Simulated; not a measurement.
**1 ML Cr on Cu(001), 1 substrate layers: parallel and opposed starts**

Aim: find out whether 1 ML Cr on Cu(001), 1 substrate layers carries moments, and which collinear order costs least.

Program: an electronic-structure code. Level of theory: PBE; plane-wave spin-polarised DFT, collinear, PAW, self-consistent single point; PAW set soft_1. Results are calculated unless marked as measured.

### 1. Set-up

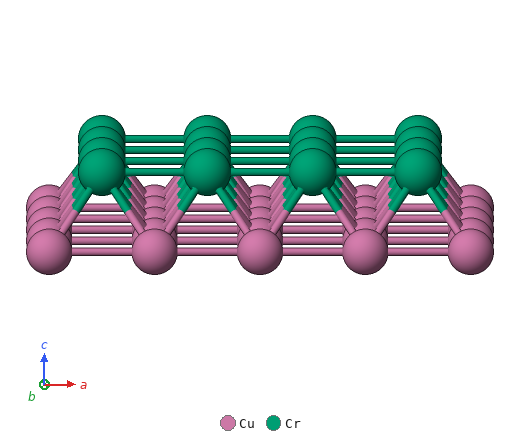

The starting structure, seen nearly edge on (copper pink, chromium teal). 4×4×1 cells are drawn. Some periodic images of atoms are drawn too.

The cell holds 2 atoms: 1 Cu and 1 Cr. Its edges and angles: a = 2.556 Å, b = 2.556 Å, c = 15.810 Å, α = 90.0°, β = 90.0°, γ = 90.0°. pseudomorphic film on the measured substrate lattice, hard-sphere layer spacings, unrelaxed, 14 A of vacuum. Vacuum lies along c.

### 2. Start 1: ferro +

The first start has every moment pointing the same way.

The input, input.yaml:

```yaml
crystal:
  lattice:
    - [2.556191, 0.0, 0.0]
    - [0.0, 2.556191, 0.0]
    - [0.0, 0.0, 15.810192]
  atoms:
    - { symbol: Cu, position: [0.0, 0.0, 0.442752] }
    - { symbol: Cr, position: [0.5, 0.5, 0.557248], spin: 2.5 }
magnetization:
  spin_polarized: true
kpoints:
  mp_grid: { grid: [14, 14, 1] }
hamiltonian:
  xc: pbe
  pseudopotentials: { kind: paw, paw: { folder: soft_1 } }
scf:
  occupations: { method: fermi_dirac, width: 0.15 }
  lower_state_search: "off"
checkpoint:
  write: ground.run
  compress: false
  write_wavefunctions: false
  write_every: 100000
```

Launch:

```
$ dft run input.yaml --threads 4 --pin off --max-ram 8192MiB --backend cpu --events-out ev --progress --plain --runs-dir out
```

Numbers of over 12 decimals in the logs are rounded to 6 here.

What it wrote:

```text
band count auto-derived: 23 (N_el = 33.0; filled up to band 17; 22 by the electrons, moments and atoms)
Engine: dft, aarch64-unknown-linux-gnu
Pseudopotentials: kind: paw
Pseudopotential: Cu, paw, valence charge 19, recommended cutoff 420 eV (normal), soft_1/Cu.paw
Pseudopotential: Cr, paw, valence charge 14, recommended cutoff 420 eV (normal), soft_1/Cr.paw
Functional definition: PBE
  parameter kappa = 0.804
  parameter beta = 0.066725
  exchange = pbe_x(kappa = kappa, mu = beta*pi^2/3)
  correlation = pbe_c(beta = beta)
Crystal: 2 atoms, lattice volume = 103.306 Å³
Basis set: ecut = 420 eV, 2025 PW (Γ)
Bands: 23, of which v1, the nominal top of the filled ones, is band 17 counted from 1 (16 counted from 0)
Symmetry: 8 space group operations
Space group: P4mm (ITA 99), of the structure as read, at distance tolerance 4.7e-5 Å
Magnetic group: BNS 99.163 (UNI 823), of the structure as read, at distance tolerance 4.7e-5 Å
k-points: 36 of 196
Non-local potential: Cu, projectors of the file, l = 0: 3, l = 1: 2, l = 2: 3, l = 3: 1
Non-local potential: Cr, projectors of the file, l = 0: 3, l = 1: 2, l = 2: 3, l = 3: 1
PAW form: soft (Blöchl's): semilocal exchange-correlation on the pseudo side does not see the compensation charge
PAW one-centre angular grid: Cu, 590 points (default); XC on 64 Gauss nodes
PAW one-centre angular grid: Cr, 590 points (default); XC on 64 Gauss nodes
Initial density: superposition of atomic densities (neutral atoms: chi_scale 0, normalization atom)
Starting moments: Σ|m| = 2.5 μB on 1 of 2 sites
Initial wavefunctions: pseudopotential atomic-orbital guess
Functional: x = pbe(κ = 0.804, μ = 0.219515), c = pbe(β = 0.066725)
SCF iter   1: F=—  HF=-10002.286693 eV  |F-HF|=—  |Δ(HF+E_count)|=         —  Δρ=7.64e-2 (↑7.64e-2 ↓6.42e-2)  dr2=1.23e1  dr2_m=1.13e0  M=1.827 μB ∫|m|=1.862 μB  β_m=0.30  ethr=3.10e-3  ⟨swp⟩=7.2  Hψ=8347  notcnv=0
preconditioner: auto → LDOS  [metal: Δε(μ)=0.006 eV  Ē_g=6.007 eV  σ=0.150 eV  W_gap=0.01  n_scr=10 (ndim 8)  ℏωp=15.1 eV  f_vac=0.646  D(μ)=3.53/eV (n_scr^D=16)]
spin=Collinear: LDOS preconditioning applied to the charge; magnetization (m = ρ↑ − ρ↓) channel mixes plain (no charge-response kernel on spin).
SCF iter   2: F=—  HF=-10000.534358 eV  |F-HF|=—  |Δ(HF+E_count)|=    1.75e0  Δρ=2.63e-2 (↑2.63e-2 ↓2.53e-2)  dr2=2.66e0  dr2_m=3.22e-1  M=1.984 μB ∫|m|=2.012 μB  β_m=0.30  ethr=3.10e-3  ⟨swp⟩=3.3  Hψ=4322  notcnv=0
SCF iter   3: F=—  HF=-10000.389317 eV  |F-HF|=—  |Δ(HF+E_count)|=   1.45e-1  Δρ=2.40e-2 (↑1.73e-2 ↓2.40e-2)  dr2=2.22e0  dr2_m=1.24e-1  M=2.031 μB ∫|m|=2.063 μB  β_m=0.30  ethr=3.10e-3  ⟨swp⟩=2.1  Hψ=2560  notcnv=0  defer=1
SCF iter   4: F=—  HF=-10000.375393 eV  |F-HF|=—  |Δ(HF+E_count)|=   1.39e-2  Δρ=1.89e-2 (↑1.23e-2 ↓1.89e-2)  dr2=1.47e0  dr2_m=5.90e-2  M=2.037 μB ∫|m|=2.071 μB  β_m=0.30  ethr=3.10e-3  ⟨swp⟩=1.5  Hψ=1745  notcnv=0  defer=1
SCF iter   5: F=—  HF=-10000.407505 eV  |F-HF|=—  |Δ(HF+E_count)|=   3.21e-2  Δρ=7.93e-3 (↑7.06e-3 ↓7.93e-3)  dr2=3.48e-2  dr2_m=4.52e-2  M=1.989 μB ∫|m|=2.023 μB  β_m=0.30  ethr=3.10e-3  ⟨swp⟩=2.1  Hψ=2161  notcnv=0  defer=3
SCF iter   6: F=—  HF=-10000.427177 eV  |F-HF|=—  |Δ(HF+E_count)|=   1.97e-2  Δρ=6.42e-3 (↑6.14e-3 ↓6.42e-3)  dr2=1.10e-2  dr2_m=3.40e-2  M=1.956 μB ∫|m|=1.993 μB  β_m=0.30  ethr=1.05e-4  ⟨swp⟩=2.0  Hψ=2581  notcnv=0  defer=3
SCF iter   7: F=—  HF=-10000.448098 eV  |F-HF|=—  |Δ(HF+E_count)|=   2.09e-2  Δρ=5.47e-3 (↑5.47e-3 ↓5.28e-3)  dr2=3.32e-4  dr2_m=2.72e-2  M=1.923 μB ∫|m|=1.960 μB  β_m=0.30  ethr=3.32e-5  ⟨swp⟩=2.2  Hψ=2794  notcnv=0  defer=3
SCF iter   8: F=—  HF=-10000.454504 eV  |F-HF|=—  |Δ(HF+E_count)|=   6.41e-3  Δρ=4.95e-3 (↑4.95e-3 ↓4.57e-3)  dr2=2.11e-4  dr2_m=2.14e-2  M=1.893 μB ∫|m|=1.932 μB  β_m=0.30  ethr=1.01e-6  ⟨swp⟩=2.5  Hψ=3062  notcnv=0  defer=3
SCF iter   9: F=—  HF=-10000.458606 eV  |F-HF|=—  |Δ(HF+E_count)|=   4.10e-3  Δρ=4.22e-3 (↑4.22e-3 ↓4.10e-3)  dr2=5.90e-5  dr2_m=1.64e-2  M=1.867 μB ∫|m|=1.907 μB  β_m=0.30  ethr=6.40e-7  ⟨swp⟩=2.3  Hψ=3035  notcnv=0  defer=3
SCF iter  10: F=—  HF=-10000.461070 eV  |F-HF|=—  |Δ(HF+E_count)|=   2.46e-3  Δρ=4.07e-3 (↑4.07e-3 ↓3.63e-3)  dr2=2.81e-4  dr2_m=1.40e-2  M=1.838 μB ∫|m|=1.879 μB  β_m=0.30  ethr=1.79e-7  ⟨swp⟩=2.8  Hψ=3002  notcnv=0  defer=3
[...]
spin-set hold was let go at iteration 30 (at or past its limit, not by a criterion on the site moments or on the charge that they waited for): the magnetisation degrees of freedom join the quasi-Newton model from the next iteration; the mixer history was flushed
[...]
SCF iter  44: F=—  HF=-10000.515504 eV  |F-HF|=—  |Δ(HF+E_count)|=   6.82e-5  Δρ=5.73e-5 (↑5.73e-5 ↓4.98e-5)  dr2=6.17e-6  dr2_m=4.82e-7  M=0.006 μB ∫|m|=0.007 μB  β_m=0.58  ethr=2.61e-8  ⟨swp⟩=3.0  Hψ=3557  notcnv=0  defer=4
SCF iter  45: F=—  HF=-10000.515505 eV  |F-HF|=—  |Δ(HF+E_count)|=   7.10e-7  Δρ=6.08e-5 (↑6.08e-5 ↓2.32e-5)  dr2=4.00e-6  dr2_m=1.18e-6  M=0.008 μB ∫|m|=0.009 μB  β_m=0.53  ethr=1.87e-8  ⟨swp⟩=2.1  Hψ=2318  notcnv=0  defer=4
SCF iter  46: F=—  HF=-10000.515510 eV  |F-HF|=—  |Δ(HF+E_count)|=   4.90e-6  Δρ=2.05e-5 (↑2.05e-5 ↓1.12e-5)  dr2=9.21e-7  dr2_m=4.15e-8  M=-0.001 μB ∫|m|=0.001 μB  β_m=0.69  ethr=1.21e-8  ⟨swp⟩=2.2  Hψ=2755  notcnv=0  defer=4
iter 47 did not close the SCF: its close was put off for a magnetic moment that had not settled (scf_convergence_deferred on its scf_iter line)
SCF iter  47: F=-10000.515510 eV  HF=-10000.515510 eV  |F-HF|=6.07e-8  |Δ(HF+E_count)|=   1.35e-7  Δρ=6.82e-6 (↑6.82e-6 ↓3.67e-6)  dr2=9.69e-8  dr2_m=6.82e-9  M=-0.000 μB ∫|m|=0.000 μB  β_m=0.69  ethr=3.03e-10  ⟨swp⟩=2.0  Hψ=4319  notcnv=0
iter 48 did not close the SCF: its close was put off for a magnetic moment that had not settled (scf_convergence_deferred on its scf_iter line)
SCF iter  48: F=-10000.515510 eV  HF=-10000.515510 eV  |F-HF|=1.65e-9  |Δ(HF+E_count)|=   1.63e-8  Δρ=1.61e-6 (↑1.56e-6 ↓1.61e-6)  dr2=6.29e-9  dr2_m=1.09e-9  M=0.000 μB ∫|m|=0.000 μB  β_m=0.84  ethr=2.94e-10  ⟨swp⟩=1.2  Hψ=4233  notcnv=0
iter 49 did not close the SCF: its close was put off for a magnetic moment that had not settled (scf_convergence_deferred on its scf_iter line)
SCF iter  49: F=-10000.515510 eV  HF=-10000.515510 eV  |F-HF|=3.06e-10  |Δ(HF+E_count)|=   6.20e-9  Δρ=3.98e-7 (↑3.98e-7 ↓3.05e-7)  dr2=2.83e-10  dr2_m=8.18e-11  M=0.000 μB ∫|m|=0.000 μB  β_m=0.83  ethr=1.91e-11  ⟨swp⟩=1.2  Hψ=4548  notcnv=0
SCF iter  50: F=-10000.515510 eV  HF=-10000.515510 eV  |F-HF|=1.67e-10  |Δ(HF+E_count)|=  7.11e-10  Δρ=1.41e-7 (↑1.34e-7 ↓1.41e-7)  dr2=3.14e-11  dr2_m=1.36e-11  M=0.000 μB ∫|m|=0.000 μB  ethr=1.00e-12  ⟨swp⟩=1.0  Hψ=4909  notcnv=0
WARN: the starting moments were not kept: the SCF closed with an absolute magnetisation of 2.4e-5 μB, where they sum to 2.5 μB in size (1 site). That is at most 0.1 of that sum. Measured as dr2_m measures the in/out step, that magnetisation stands 3.6e-10 eV from none, at or under the dr2_threshold of 1.0e-7 eV: it is no larger than a step whose dr2_m would equal this threshold. The system may hold no moment; this SC [...]
SCF 1 converged in 50 iterations: F = -10000.515510 eV  dr2 = 3.14e-11
  greatest PAW one-centre occupation: 1.000 electrons in one spin orbital (limit 2), on the Cr atom at site 1 (counted from 0), in its partial waves of l = 0
SCF converged after 50 iterations
Magnetization: 0.0000 μB (16.5000 up, 16.5000 down)
Absolute magnetization: 0.0000 μB (∫|ρ↑−ρ↓|, with the PAW one-centre terms)
Spin contamination: 0.0000 ħ² per cell (⟨S²⟩ above its minimum at these occupations)
Per-site moments (μB) at R_I (Å): [(9.175621175645579e-7, 1.0544287875), (1.6267659908905866e-5, 1.0544287875)]
Free energy (F): -10000.515510 eV
Harris-Foulkes:  -10000.515510 eV  (|F-HF|=1.67e-10)
Internal energy: -10000.313287 eV  (E = F + TS)
E sigma→0 (E₀):  -10000.414399 eV
Entropy (-TS):   -0.202223 eV (-101.111 meV/atom)
Fermi energy:    0.595839 eV
--- Per-component energies (eV) ---
  E_band       = -1064.862003
  E_kinetic    = 560.458905
  E_local      = -30808.380631  (includes V_loc(G=0)·N_el)
  E_nonlocal   = 935.676534
  E_hartree    = 14747.719814
  E_xc         = -181.161879
  E_vxc        = -231.470608  (∫ρ·V_xc dr)
  E_paw        = -3036.498706  (= ΣΔE_a)
  E_vpaw       = -1016.587136  (= ΣTr[D̂ρ^β])
  E_aug_tail   = 0.001786  (compensation charges beyond the density's cutoff)
  E_ewald      = 7781.870890
  E_smearing   = -0.202223  (= −TS)
  E_closure    = -0.000000  (closes the sum)
  Σ components = -10000.515510   (vs F -10000.515510, Δ=0.00e0)
```

Run time: 19 s. Hardware: 4 threads of Arm Neoverse V2, shared host; peak memory 0.46 GiB.

In the SCF lines HF is the Harris–Foulkes energy and dr2 the Hartree energy of the density residual, in eV; the loop may stop once dr2 is under the threshold and the program's other checks hold. Hψ counts applications of the Hamiltonian.

The site moment vanishes on all atoms.

The run ends non-magnetic by the rule used here (no moment over 0.15 μB; the largest is 0.000).

### 3. Order 2, typed as antiferro q=(1/2,1/2,0) +−

Wavevectors q are in fractions of the reciprocal vectors of the first cell as typed.

Opposed moments come next; the k mesh has the same density, so that energies compare.

This order needs a doubled cell of 4 atoms.

input.yaml, the sections that differ from step 2:

```yaml
crystal:
  lattice:
    - [5.112382, 0.0, 0.0]
    - [2.556191, 2.556191, 0.0]
    - [0.0, 0.0, 15.810192]
  atoms:
    - { symbol: Cu, position: [0.0, 0.0, 0.442752] }
    - { symbol: Cu, position: [0.5, 0.0, 0.442752] }
    - { symbol: Cr, position: [0.0, 0.5, 0.557248], spin: 2.5 }
    - { symbol: Cr, position: [0.5, 0.5, 0.557248], spin: -2.5 }
kpoints:
  mp_grid: { grid: [7, 14, 1] }
# magnetization, hamiltonian, scf, checkpoint: as in step 2
```

What it wrote:

```text
[...]
Crystal: 4 atoms, lattice volume = 206.611 Å³
Basis set: ecut = 420 eV, 3997 PW (Γ)
Bands: 44, of which v1, the nominal top of the filled ones, is band 33 counted from 1 (32 counted from 0)
Symmetry: 8 space group operations
[...]
k-points: 20 of 98
[...]
Starting moments: Σ|m| = 5 μB on 2 of 4 sites
Starting magnetic order: antiferromagnet; a translation exchanges its spin sublattices: spin-degenerate at every k-point
[...]
SCF iter   1: F=—  HF=-20005.379050 eV  |F-HF|=—  |Δ(HF+E_count)|=         —  Δρ=6.19e-2 (↑6.19e-2 ↓6.19e-2)  dr2=2.31e1  dr2_m=6.91e-1  M=0.000 μB ∫|m|=4.505 μB  β_m=0.30  ethr=3.10e-3  ⟨swp⟩=9.1  Hψ=4233  notcnv=0
[...]
SCF iter   6: F=—  HF=-20001.942713 eV  |F-HF|=—  |Δ(HF+E_count)|=   6.22e-2  Δρ=1.52e-3 (↑1.52e-3 ↓1.52e-3)  dr2=4.81e-3  dr2_m=2.86e-3  M=0.000 μB ∫|m|=6.306 μB  β_m=0.30  ethr=1.66e-5  ⟨swp⟩=2.5  Hψ=1518  notcnv=0
[...]
spin-set hold released at iteration 6 (site moments contracting): the magnetisation degrees of freedom join the quasi-Newton model from the next iteration; the mixer history was flushed
SCF iter   7: F=—  HF=-20001.970068 eV  |F-HF|=—  |Δ(HF+E_count)|=   2.74e-2  Δρ=1.48e-3 (↑1.48e-3 ↓1.48e-3)  dr2=1.91e-3  dr2_m=3.63e-3  M=0.000 μB ∫|m|=6.339 μB  β_m=0.65  ethr=7.28e-6  ⟨swp⟩=2.1  Hψ=1316  notcnv=0
[...]
SCF iter  14: F=-20002.001470 eV  HF=-20002.001470 eV  |F-HF|=2.90e-9  |Δ(HF+E_count)|=   1.62e-6  Δρ=1.62e-6 (↑1.62e-6 ↓1.62e-6)  dr2=1.23e-8  dr2_m=4.03e-9  M=0.000 μB ∫|m|=6.488 μB  ethr=1.52e-10  ⟨swp⟩=3.0  Hψ=1907  notcnv=0
SCF 1 converged in 14 iterations: F = -20002.001470 eV  dr2 = 1.23e-8
[...]
SCF converged after 14 iterations
Magnetization: 0.0000 μB (33.0000 up, 33.0000 down)
Absolute magnetization: 6.5319 μB (∫|ρ↑−ρ↓|, with the PAW one-centre terms)
[...]
Per-site moments (μB) at R_I (Å): [(1.021870805189121e-16, 1.0544287875), (-1.661029006815316e-16, 1.0544287875), (2.914463, 1.0544287875), (-2.914463, 1.0544287875)]
Free energy (F): -20002.001470 eV
[...]
Internal energy: -20001.825263 eV  (E = F + TS)
E sigma→0 (E₀):  -20001.913367 eV
Entropy (-TS):   -0.176207 eV (-44.052 meV/atom)
Fermi energy:    0.773145 eV
[...]
```

It took 4.8 s on 4 threads; peak memory 0.58 GiB; 18 s of CPU time.

Site moment by atom:

```csv
atom,site moment (μB)
Cu1,0.00
Cu2,0.00
Cr3,2.91
Cr4,-2.91
```

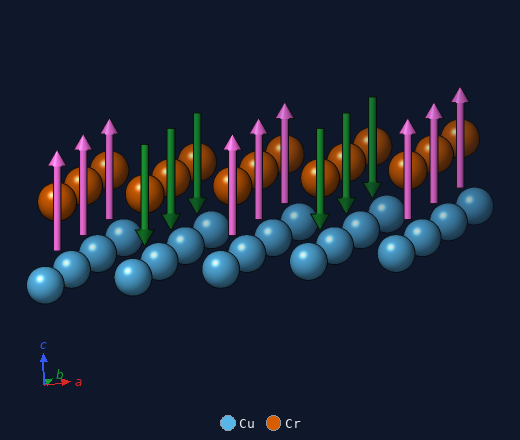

Site moment as arrows, the longest 2.91 μB. Up and down stand for the sign. Arrows give size and sign along the axis of quantisation, drawn up and down the page. The two directions have two colours. 2×3×1 cells are drawn. Some periodic images of atoms are drawn too.

The run ends antiferromagnetic, with moments up to 2.91 μB, 243 meV an atom below the first run in free energy.

### 4. Start 3: antiferro q=(0,1/2,0) +−

A self-consistent run from these starting moments shows which magnetic state they lead to.

This order needs a doubled cell of 4 atoms.

This run holds the same structure in another cell (a 5.112 → 2.556 Å, b 3.615 → 5.112 Å, γ 45.0 → 90.0°).

input.yaml, the sections that differ from step 3:

```yaml
crystal:
  lattice:
    - [2.556191, 0.0, 0.0]
    - [0.0, 5.112382, 0.0]
    - [0.0, 0.0, 15.810192]
  atoms:
    - { symbol: Cu, position: [0.0, 0.0, 0.442752] }
    - { symbol: Cu, position: [0.0, 0.5, 0.442752] }
    - { symbol: Cr, position: [0.5, 0.25, 0.557248], spin: 2.5 }
    - { symbol: Cr, position: [0.5, 0.75, 0.557248], spin: -2.5 }
kpoints:
  mp_grid: { grid: [14, 7, 1] }
# magnetization, hamiltonian, scf, checkpoint: as in step 3
```

What it wrote:

```text
[...]
Crystal: 4 atoms, lattice volume = 206.611 Å³
Basis set: ecut = 420 eV, 4041 PW (Γ)
Bands: 44, of which v1, the nominal top of the filled ones, is band 33 counted from 1 (32 counted from 0)
Symmetry: 4 space group operations
[...]
k-points: 32 of 98
[...]
Starting moments: Σ|m| = 5 μB on 2 of 4 sites
[...]
Per-site moments (μB) at R_I (Å): [(2.803714835410076e-17, 1.0544287875), (-1.6966464337573848e-16, 1.0544287875), (2.662259, 1.0544287875), (-2.662259, 1.0544287875)]
Free energy (F): -20001.554636 eV
[...]
Internal energy: -20001.260436 eV  (E = F + TS)
E sigma→0 (E₀):  -20001.407536 eV
Entropy (-TS):   -0.294200 eV (-73.550 meV/atom)
Fermi energy:    0.752798 eV
[...]
[key lines of the parts left out:]
SCF converged after 17 iterations
Magnetization: 0.0000 μB (33.0000 up, 33.0000 down)
```

Run time: 8.6 s. Hardware: 4 threads; peak memory 0.66 GiB; 33 s of CPU time.

Site moment by atom:

```csv
atom,site moment (μB)
Cu1,0.00
Cu2,0.00
Cr3,2.66
Cr4,-2.66
```

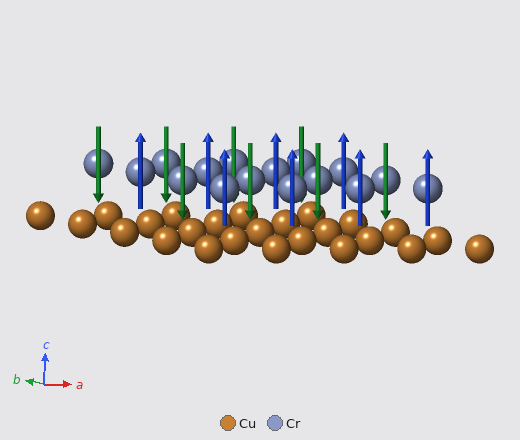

Site moment as arrows, the longest 2.66 μB. Up and down stand for the sign. Arrows give size and sign along the axis of quantisation, drawn up and down the page. The two directions have two colours. 4×2×1 cells are drawn. Some periodic images of atoms are drawn too.

The run ends antiferromagnetic, with moments up to 2.66 μB, 131 meV an atom below the first run in free energy.

### 5. Energies of the orders

Lowest of the starts tried; no proof of the ground state; «order kept» is no where a typed moment turned over or fell under 0.15 μB. Ranking, by row:

```csv
typed order,final state,order kept,energy over the lowest (meV an atom),energy (meV a magnetic atom),largest moment (μB),net moment (μB a cell),atoms
"antiferro q=(1/2,1/2,0) +-",antiferromagnetic,yes,0,0,2.914,0,4
"antiferro q=(0,1/2,0) +-",antiferromagnetic,yes,111.7,223.4,2.662,0,4
ferro +,non-magnetic,no,242.6,485.2,0,0,2
```

### 6. Summary of results

| Property | Result |
| --- | --- |
| lowest state found | antiferromagnetic (typed antiferro q=(1/2,1/2,0) +−) |
| largest site moment in that state | 2.91 μB |
| net moment a cell in that state | 0 μB |
| next state | antiferromagnetic, 223 meV a magnetic atom higher |

Of the runs that finished, the antiferromagnetic state from the start «antiferro q=(1/2,1/2,0) +−» lies lowest, with moments up to 2.91 μB, 223 meV a magnetic atom below the next, another antiferromagnetic state. 1 of 3 starts lost or turned typed moments, so their energies belong to the state reached, not the one typed.

What this leaves open: Only free energies at a smearing of 0.15 eV are compared; with states at the Fermi level the differences shift at zero width. Only 3 distinct collinear end states were compared; further patterns, canted and longer-period orders are not in the ranking. The program's own search for lower states was off in the run that this rests on.

[Logs and program files are shortened in this print: banners, set-up blocks, solver, clock and traceback lines can be left out without a mark of their own.]

[Logs are printed without paths, hosts, clocks, repeated set-up lines and the standing remarks that a program may print on its own settings, such as how far it seeks lower states.]

[Hosts, paths, dates, database ids (printed as entryN), source tags and the programs' standing remarks are cut or masked in the printed files.]

[Where a cell is said to come from a database of computed structures, the database is the Materials Project.]
